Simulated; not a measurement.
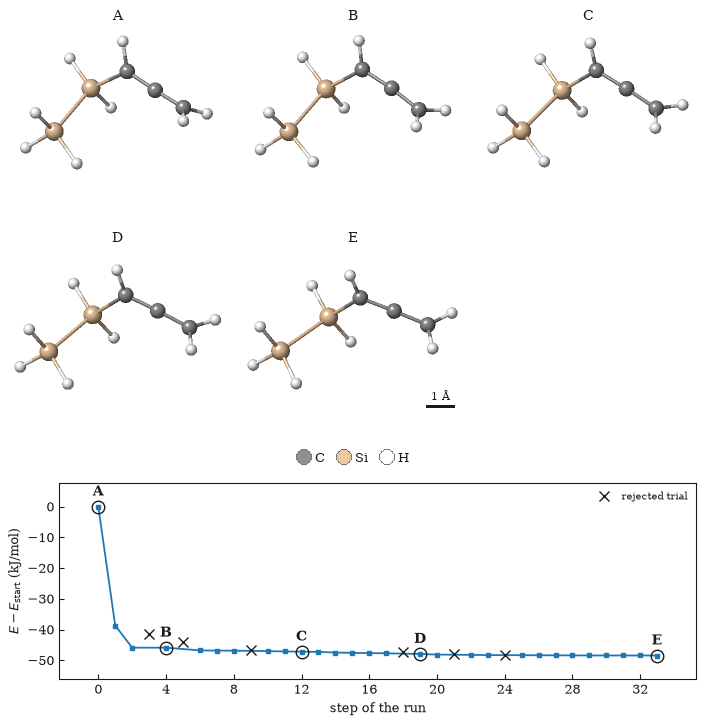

Frames of a relaxation of C₃H₈Si₂ (coarse preliminary run), marked on the history of the run. The picture is a ball-and-stick view, seen at a tilt.

The start comes from a force field.

Level of theory: RKS PBE-D4/def2-SVP.

Input
```yaml
crystal:
  periodic: [false, false, false]
  atoms:
    - {symbol: C, position_ang: [-1.391700, -0.437900, 2.326300]}
    - {symbol: C, position_ang: [-0.398400, -0.607300, 1.574400]}
    - {symbol: C, position_ang: [0.626700, -0.815500, 0.835400]}
    - {symbol: Si, position_ang: [0.650400, -0.754600, -0.969400]}
    - {symbol: Si, position_ang: [0.381200, 1.400700, -1.739400]}
    - {symbol: H, position_ang: [-2.178000, -1.157300, 2.463500]}
    - {symbol: H, position_ang: [-1.561300, 0.564500, 2.808900]}
    - {symbol: H, position_ang: [1.651200, -1.036500, 1.298100]}
    - {symbol: H, position_ang: [-0.558000, -1.573200, -1.414800]}
    - {symbol: H, position_ang: [1.822500, -1.369400, -1.491200]}
    - {symbol: H, position_ang: [-0.882400, 2.043600, -1.203800]}
    - {symbol: H, position_ang: [1.552800, 2.237700, -1.247200]}
    - {symbol: H, position_ang: [0.305400, 1.470400, -3.225900]}
basis:
  gaussian: {orbitals: def2-SVP}
hamiltonian: {xc: pbe, dispersion: d4}
relax: {f_tol: 0.03, max_steps: 200}
```

Launched with:
```bash
dft run in.yaml --threads 4 --pin off --events-out ev --progress --plain --max-ram 10444MiB
```

What happens along the run?

Answer. After 27 accepted moves (33 points after the start) the energy has fallen by 48.4 kJ/mol. The largest force component goes from 3.5 to 0.028 eV/Å. The line search rejected the trial steps at points 3, 5, 9, 18, 21, 24 of the run, counted from 0. The forces were under the threshold at step 7 (counted from 0), but the run went on from there. The atom that moves furthest after the best rigid fit is H6 (0.89 Å). Largest moves by element: H 0.89 Å, C 0.41 Å, Si 0.33 Å. Among the contacts that change: Si4–H10 1.423 → 1.508 Å, C3–Si4 1.806 → 1.885 Å, C1–C2 1.257 → 1.317 Å, Si4–Si5 2.304 → 2.356 Å. Among the angles between lasting bonds that change: Si4–C3–H8 113.5° → 118.7°, C3–Si4–H9 105.3° → 109.2°, C2–C3–Si4 125.6° → 122.3°. Among other motions, groups turn about C3–Si4 by about 35°. From step 0 to 4: H7 moves most (0.22 Å), energy −45.9 kJ/mol. From step 4 to 12: H8 moves most (0.25 Å), energy −1.30 kJ/mol. From step 12 to 19: H atoms move most (0.27 Å), energy −0.75 kJ/mol. From step 19 to 33: H atoms move most (0.28 Å), energy −0.49 kJ/mol.

```
step  E − E(0), kJ/mol  largest force component, eV/Å      note
   0              0.00                         3.4527          
   1            -38.68                         1.0253          
   2            -45.89                         0.1797          
   3            -41.31                         0.4229  rejected
   4            -45.90                         0.3313          
   5            -44.16                         0.4508  rejected
   6            -46.78                         0.0332          
   7            -46.85                         0.0095          
   8            -46.86                         0.0696          
   9            -46.81                         0.1639  rejected
  10            -47.02                         0.0475          
  11            -47.12                         0.0488          
  12            -47.20                         0.1297          
  14            -47.47                         0.1626          
  15            -47.59                         0.1914          
  16            -47.66                         0.2324          
  17            -47.73                         0.2133          
  18            -47.38                         0.2444  rejected
  20            -48.15                         0.0530          
  21            -48.09                         0.0896  rejected
  22            -48.24                         0.0475          
  23            -48.30                         0.0779          
  25            -48.34                         0.0756          
  26            -48.36                         0.0640          
  27            -48.39                         0.0633          
  28            -48.41                         0.0601          
  29            -48.42                         0.0643          
  31            -48.44                         0.0456          
  32            -48.44                         0.0331          
  33            -48.44                         0.0283
```

Time and hardware: the run behind this (13 atoms in its input) needed 39 s (wall time) on 4 threads of Arm Neoverse V1. The host was shared, and the program was a development build.
